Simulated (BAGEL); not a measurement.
# BrF (bromine fluoride): NEVPT2(14,8)/cc-pVTZ (density fitting with qzvpp-jkfit)

Aim: the vertical ionisation energy of BrF (bromine fluoride) at NEVPT2(14,8)/cc-pVTZ (density fitting with qzvpp-jkfit), from 2 runs. 

The calculation is run with BAGEL 1.2.2.

14 further runs of the same task are left out: 8 that didn't finish, 6 set aside as unsound or not needed.

### 1 Starting point

BrF: 2 atoms, total charge 0, spin state singlet. As SMILES, `FBr`. Geometry: relaxed at GFN2-xTB.

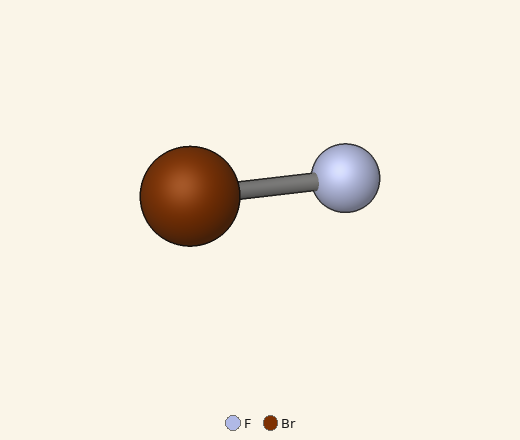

The structure, seen from a chosen angle (fluorine light blue, bromine brown).

### 2 A single-point energy at NEVPT2(14,8)/cc-pVTZ (density fitting with qzvpp-jkfit)

Contents of nevpt2.json:

```json
{ "bagel" : [

{
  "title" : "molecule",
  "basis" : "cc-pvtz.json",
  "df_basis" : "qzvpp-jkfit",
  "angstrom" : true,
  "geometry" : [
    { "atom" : "F", "xyz" : [       0.000000,       0.000000,       0.000000 ] },
    { "atom" : "Br", "xyz" : [       0.000000,       0.000000,       1.799940 ] }
  ]
},

{ "title" : "hf" },

{ "title" : "nevpt2", "nstate" : 1, "nact" : 8, "nclosed" : 15, "maxiter" : 200, "natocc" : true, "ncore" : 10 }

]}
```

The basis set cc-pVTZ is read from a file made from the Basis Set Exchange's data (not shown).

Launch:

```console
$ BAGEL_NUM_THREADS=1 BAGEL nevpt2.json > nevpt2.out
```

Output:

```text
* using 1 threads per process

  ===============================================================
  ===============================================================

  *** Geometry ***

  { "atom" : "F", "xyz" : [      0.000000,      0.000000,      0.000000 ] },
  { "atom" : "Br", "xyz" : [      0.000000,      0.000000,      3.401394 ] },

  Number of auxiliary basis functions:      343

  Since a DF basis is specified, we compute 2- and 3-index integrals:
    o Being stored without compression. Storage requirement is 0.015 GB

  Number of basis functions:       73
  Number of electrons      :       44

    * METHOD: MOLECULE                             0.11

  *** RHF ***

  === Nuclear Repulsion ===
    92.6090988372

      * DIIS with orbital gradients will be used.

  === RHF iteration (cc-pvtz.json) ===
      0      -2671.73573216          0.01918646           0.03
      1      -2671.78044643          0.01678520           0.03
      2      -2671.86194009          0.00100208           0.02
      3      -2671.86237197          0.00031214           0.02
      4      -2671.86241684          0.00009451           0.02
      5      -2671.86242239          0.00003424           0.02
      6      -2671.86242332          0.00001224           0.02
      7      -2671.86242343          0.00000292           0.02
      8      -2671.86242344          0.00000131           0.02
      9      -2671.86242344          0.00000017           0.02
     10      -2671.86242344          0.00000005           0.02
     11      -2671.86242344          0.00000002           0.02
     12      -2671.86242344          0.00000000           0.02
    * SCF iteration converged.

    * Permanent dipole moment:
           (   -0.000000,    -0.000000,    -0.750813) a.u.

    * METHOD: HF                                   0.46

    * freezing 10 orbitals
  ---------------------------
      CASSCF calculation
  ---------------------------

    * nstate   :      1
    * nclosed  :     15
    * nact     :      8
    * nvirt    :     50
  === CASSCF iteration (cc-pvtz.json) ===

    * Using the second-order algorithm

      0  0     -2671.88061026     3.10e-03      0.02

      1  0     -2671.90065144     1.84e-03      0.14

      2  0     -2671.90136662     5.32e-04      0.14

      3  0     -2671.90139766     1.78e-04      0.13

      4  0     -2671.90140036     6.58e-05      0.15

      5  0     -2671.90140074     2.63e-05      0.14

      6  0     -2671.90140080     1.11e-05      0.14

      7  0     -2671.90140082     4.83e-06      0.15

      8  0     -2671.90140082     2.14e-06      0.15

      9  0     -2671.90140082     9.61e-07      0.14

     10  0     -2671.90140082     4.33e-07      0.14

     11  0     -2671.90140082     1.96e-07      0.14

     12  0     -2671.90140082     8.85e-08      0.14

     13  0     -2671.90140082     4.01e-08      0.12

     14  0     -2671.90140082     1.82e-08      0.13

     15  0     -2671.90140082     8.24e-09      0.12

    * Second-order optimization converged. *

     guess   0:   closed 1111111.             open ........

  === FCI iteration ===

      0  0     -2671.86015720     2.92e-02      0.00
      1  0     -2671.89948394     6.10e-03      0.00
      2  0     -2671.90128651     1.55e-03      0.00
      3  0     -2671.90139731     2.69e-04      0.00
      4  0     -2671.90140074     4.59e-05      0.00
      5  0     -2671.90140082     4.23e-06      0.00
      6  0     -2671.90140082     8.15e-07      0.00
      7  0     -2671.90140082     1.09e-07      0.00
      8  0     -2671.90140082     1.52e-08      0.00
      9  0     -2671.90140082     2.99e-09      0.00
     10  0     -2671.90140082     1.15e-10      0.00
     11  0 *   -2671.90140082     1.56e-11      0.00

     * ci vector, state   0, <S^2> = -0.0000
       2222222.     0.9829855566
       222222.2    -0.1790416750

  === DF-NEVPT2 calculation ===

    * 3-index integral transformation done
    * assembly done

      NEVPT2 correlation energy:   -0.4029685640      0.08

          (+0)     -0.0357707222
          (+0)'    -0.0018796751
          (+1)     -0.0003083629
          (+1)'    -0.0000000000
          (+2)     -0.0000174893
          (-1)     -0.0238066289
          (-1)'    -0.0777437812
          (-2)     -0.2634419045

      NEVPT2 total energy:       -2672.3043693826

    * METHOD: NEVPT2                               6.10

  ===============================================================
```

It took 6.9 s on 1 thread of Arm Neoverse V2, shared host; peak memory 0.48 GiB.

### 3 The doublet cation at the same level

Contents of input.json:

```json
{ "bagel" : [

{
  "title" : "molecule",
  "basis" : "cc-pvtz.json",
  "df_basis" : "qzvpp-jkfit",
  "angstrom" : "true",
  "geometry" : [
    { "atom" : "F", "xyz" : [       0.000000,       0.000000,       0.000000 ] },
    { "atom" : "Br", "xyz" : [       0.000000,       0.000000,       1.799940 ] }
  ]
},

{
  "title" : "hf",
  "charge" : 2
},

{
  "title" : "casscf",
  "nstate" : 1,
  "nact" : 8,
  "nclosed" : 15,
  "charge" : 1,
  "nspin" : 1,
  "maxiter" : 200,
  "natocc" : "true"
},

{
  "title" : "nevpt2",
  "nstate" : 1,
  "nact" : 8,
  "nclosed" : 15,
  "charge" : 1,
  "nspin" : 1,
  "maxiter" : 200,
  "natocc" : "true",
  "ncore" : 10
}

]}
```

The basis set cc-pVTZ is read from a file made from the Basis Set Exchange's data (not shown).

Launch:

```console
$ BAGEL_NUM_THREADS=1 BAGEL input.json > input.out
```

Output:

```text
* using 1 threads per process

  ===============================================================
  ===============================================================

  *** Geometry ***

  { "atom" : "F", "xyz" : [      0.000000,      0.000000,      0.000000 ] },
  { "atom" : "Br", "xyz" : [      0.000000,      0.000000,      3.401394 ] },

  Number of auxiliary basis functions:      343

  Since a DF basis is specified, we compute 2- and 3-index integrals:
    o Being stored without compression. Storage requirement is 0.015 GB

  Number of basis functions:       73
  Number of electrons      :       44

    * METHOD: MOLECULE                             0.11

  *** RHF ***

  === Nuclear Repulsion ===
    92.6090988372

      * DIIS with orbital gradients will be used.

  === RHF iteration (cc-pvtz.json) ===
      0      -2670.32394191          0.02880676           0.02
      1      -2669.90674020          0.05833247           0.02
      2      -2670.60312277          0.00298065           0.02
      3      -2670.60784944          0.00141356           0.02
      4      -2670.60976810          0.00101708           0.02
      5      -2670.61143791          0.00059159           0.02
      6      -2670.61215525          0.00016562           0.02
      7      -2670.61219693          0.00003985           0.02
      8      -2670.61219745          0.00000580           0.02
      9      -2670.61219749          0.00000139           0.02
     10      -2670.61219750          0.00000067           0.02
     11      -2670.61219750          0.00000025           0.02
     12      -2670.61219750          0.00000004           0.02
     13      -2670.61219750          0.00000001           0.02
    * SCF iteration converged.

    * Permanent dipole moment:
           (   -0.000000,    -0.000000,    -0.951623) a.u.

    * METHOD: HF                                   0.46

  ---------------------------
      CASSCF calculation
  ---------------------------

    * nstate   :      1
    * nclosed  :     15
    * nact     :      8
    * nvirt    :     50
  === CASSCF iteration (cc-pvtz.json) ===

    * Using the second-order algorithm

      0  0     -2671.46137193     1.60e-02      0.02

      1  0     -2671.49940289     1.62e-03      0.15

      2  0     -2671.50032193     2.74e-04      0.16

      3  0     -2671.50036247     5.24e-05      0.13

      4  0     -2671.50036488     1.57e-05      0.15

      5  0     -2671.50036506     6.96e-06      0.15

      6  0     -2671.50036508     3.12e-06      0.15

      7  0     -2671.50036508     1.33e-06      0.15

      8  0     -2671.50036508     5.46e-07      0.14

      9  0     -2671.50036508     2.20e-07      0.13

     10  0     -2671.50036508     8.72e-08      0.14

     11  0     -2671.50036508     3.43e-08      0.13

     12  0     -2671.50036508     1.34e-08      0.12

     13  0     -2671.50036508     5.25e-09      0.12

    * Second-order optimization converged. *

     guess   0:   closed 111111..             open ......1.

  === FCI iteration ===

      0  0     -2671.43368377     1.91e-02      0.00
      1  0     -2671.48889221     7.96e-03      0.00
      2  0     -2671.49911301     2.21e-03      0.00
      3  0     -2671.50014704     7.77e-04      0.00
      4  0     -2671.50030784     3.86e-04      0.00
      5  0     -2671.50035424     2.07e-04      0.00
      6  0     -2671.50036362     9.17e-05      0.00
      7  0     -2671.50036495     2.59e-05      0.00
      8  0     -2671.50036508     4.80e-06      0.00
      9  0     -2671.50036508     1.21e-06      0.00
     10  0     -2671.50036508     2.91e-07      0.00
     11  0     -2671.50036508     9.81e-08      0.00
     12  0     -2671.50036508     1.70e-08      0.00
     13  0     -2671.50036508     3.91e-09      0.00
     14  0     -2671.50036508     1.16e-09      0.00
     15  0     -2671.50036508     6.04e-10      0.00
     16  0     -2671.50036508     1.25e-10      0.00
     17  0 *   -2671.50036508     2.06e-11      0.00

     * ci vector, state   0, <S^2> = 0.7500
       222222a.    -0.9684380517
       22222.a2    -0.1826922865
       2222ab2a     0.1113044834
       2222aa2b     0.0917829916
       2222a.22     0.0527789095

    * METHOD: CASSCF                               1.89

    * freezing 10 orbitals

  === DF-NEVPT2 calculation ===

    * 3-index integral transformation done
    * assembly done

      NEVPT2 correlation energy:   -0.3785530885      0.08

          (+0)     -0.0351476189
          (+0)'    -0.0032923235
          (+1)     -0.0005556983
          (+1)'    -0.0000643465
          (+2)     -0.0000394043
          (-1)     -0.0210638640
          (-1)'    -0.0924938022
          (-2)     -0.2258960308

      NEVPT2 total energy:       -2671.8789181679

    * METHOD: NEVPT2                               4.02

  ===============================================================
```

It took 6.6 s on 1 thread of Arm Neoverse V2, shared host; peak memory 0.48 GiB.

### 4 Results

Level: NEVPT2(14,8)/cc-pVTZ (density fitting with qzvpp-jkfit), 10 core orbitals frozen.

```
                                          quantity           value
                         singlet BrF: total energy  -2672.30437 Eh
                      doublet cation: total energy  -2671.87892 Eh
vertical ionisation energy (to the doublet cation)       11.577 eV
```

**Reading.** The vertical ionisation energy comes to 11.58 eV (1117 kJ/mol).
